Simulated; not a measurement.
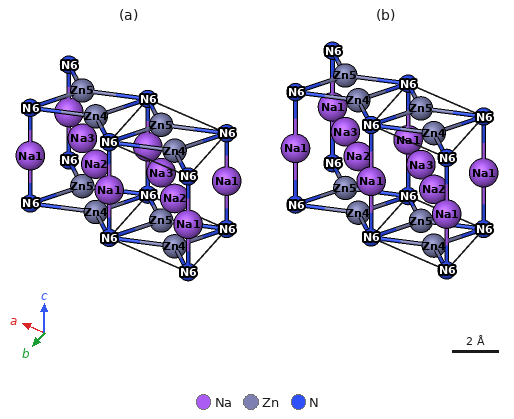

The structure of crystalline Na3Zn2N (a generated structure, set up in P6/mmm) (coarse preliminary run) before (left) and after (right) a relaxation, at one scale.

Style: ball-and-stick. Shown: the cell of the calculation, repeated 2 × 1 × 1 with one cell outlined, from a free direction.

Computed with DFT PBE, scalar-relativistic, plane waves, PAW. Set-up: plane-wave cutoff 420 eV; k-point mesh 6 × 6 × 4; occupations gaussian; smearing width 0.1 eV; collinear spin; cell and atoms relaxed; force threshold 0.04 eV/Å; at most 70 steps.

**Summarise the run.**

The atoms keep their places relative to the cell (all moves are under 0.005 Å). The volume changes by +8.0 %, with a = b 5.273 → 5.054 Å (−4.2 %), c 4.556 → 5.355 Å (+17.5 %). Among the contacts that change: Na2–Zn4 2.278 → 2.677 Å, Na1–N6 2.278 → 2.677 Å, Na1–Na2 3.044 → 2.918 Å, Zn4–N6 3.044 → 2.918 Å. The space group stays P6/mmm (No. 191). The energy falls by 1.349 eV per cell of the calculation in 5 accepted moves (7 points after the start). All forces vanish by symmetry, so only the cell relaxes. The pressure goes from 8.77 to 0.08 GPa. The SCF was repeated twice at an unchanged geometry on a basis and grid sized afresh for the cell, which shifted the energy by 43.6 meV per cell of the calculation at most. The program noted that the starting moments weren't kept. The run may lie on a higher electronic state than the lowest, so the end point isn't shown to be the ground-state structure.

The PBE cell relaxation behind this (6 atoms in its input) took 4.3 min of wall time on one thread of Arm Neoverse V1, with a peak memory of 0.66 GiB. The command was `dft run input.yaml --threads 1 --pin off --max-ram 2560MiB --backend cpu --events-out ev --progress --plain --runs-dir out`. The host was shared with other jobs. The program was a development build.
